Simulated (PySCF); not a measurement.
The calculation's input:

```
{"job": {"kind": "inter", "xc": "PBE0", "basis": "def2-SVP", "disp": "d3bj", "pairs": false}, "charge": 0, "multiplicity": 2, "parts": [{"atoms": "0-16", "charge": 0, "multiplicity": 1}, {"atoms": "17-17", "charge": 0, "multiplicity": 2}]}
F     -0.796138    -1.282825    -3.676917
Al    -0.565588    -0.162876    -2.499218
F     -0.588543    -1.043108    -0.930436
F      1.031683     0.491605    -2.536085
Al     1.866911     1.528286    -1.224831
F      1.412033     3.034593    -1.706392
O      0.982434     0.902073     0.087084
Al    -0.169473    -0.157537     0.596025
C      0.387665    -1.694250     1.833614
C     -1.965238     0.540924     1.275625
F      3.414373     0.975944    -1.314391
H      0.614332    -1.255376     2.799702
H     -0.436957    -2.397561     1.900537
H      1.274344    -2.158335     1.405519
H     -1.786738     1.113065     2.180247
H     -2.370382     1.178992     0.491151
H     -2.618638    -0.304502     1.468374
H     -1.521219     0.980293    -2.219358
```

Launched as:

```sh
OMP_NUM_THREADS=1 python cluster_run.py task.json out
```

Geometry: GFN2-xTB.

These are results of PBE0-D3(BJ)/def2-SVP, SCF density, gas phase (PySCF 2.14.0), not measurements.

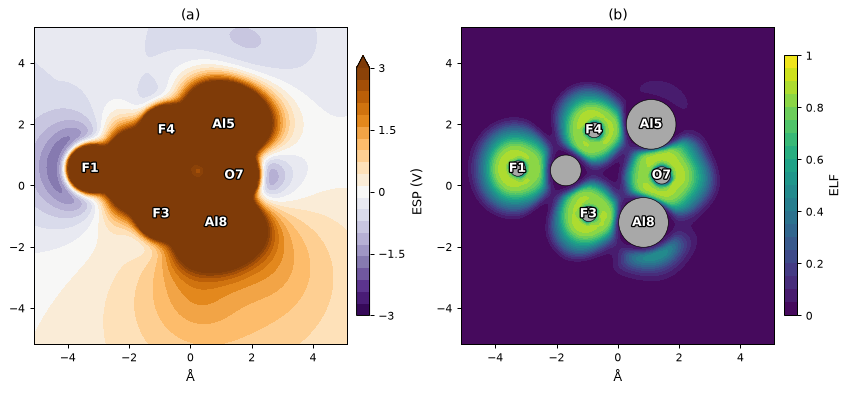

C₂H₇Al₃F₅O (doublet). (a) molecular electrostatic potential; (b) electron localisation function on the plane of atoms F4, Al5 and O7. Grey discs cover the atomic cores in the ELF map.

Describe what can be read from this map.

- The section cuts through F, Al and O sites.
- Al–O (1.65 Å): the ELF peaks at about 0.85 in the valence shell of O, 0.6 Å from its nucleus, and is about 0.40 at the midpoint.
- Al–O (1.70 Å): the ELF peaks at about 0.90 in the valence shell of O, 0.6 Å from its nucleus, and is about 0.40 at the midpoint.
- Al–F (1.81 Å): the ELF peaks at about 0.85 in the valence shell of F, 0.5 Å from its nucleus, and is about 0.25 at the midpoint.
- The ELF also peaks beside F3, O7, F1 and F4, away from the bonds: non-bonding electrons, paired or unpaired.
- Outside the dense part of the molecule the potential is most negative (−1.7 V) near F1.

The PySCF run behind this (18 atoms in its input) took 2.5 min on one thread of Arm Neoverse V1, with a peak memory of 0.71 GiB. The host was shared with other jobs, which can slow a run.
